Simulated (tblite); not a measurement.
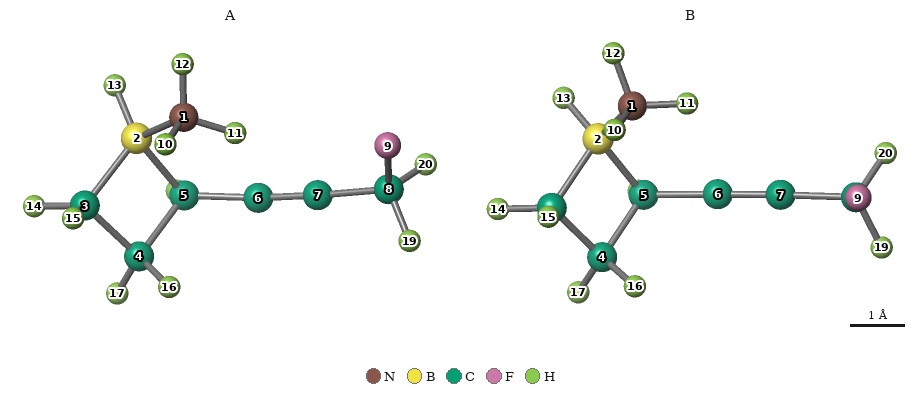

Two geometries of C₆H₁₁BFN, drawn at one scale. One is the start of a relaxation, the other its converged end. Style: ball-and-stick. Shown at a tilt.

Computed with GFN2-xTB geometry optimisation, gas phase in tblite. 

### Which geometry has the lower energy?

Structure A is the relaxed one. The F atom moves most after the best rigid fit: 1.02 Å. By element the largest moves are F 1.02 Å, H 0.77 Å, N 0.32 Å, C 0.22 Å, B 0.03 Å. Among the contacts that change: B–N 1.510 → 1.633 Å, B–C 1.578 → 1.666 Å, C–C 1.484 → 1.539 Å, H–N 1.070 → 1.016 Å. Among the angles between lasting bonds that change: C–B–H 110.4° → 122.3°, N–B–C 117.4° → 107.5°, C–C–C 178.9° → 169.6°. The energy falls by 22.4 kcal/mol in 115 geometry steps.

Cost: the GFN2-xTB geometry optimisation behind this (20 atoms in its input) took 0.9 s of wall time on one thread of Arm Neoverse V1, with a peak memory of 0.18 GiB. The host was shared with other jobs.
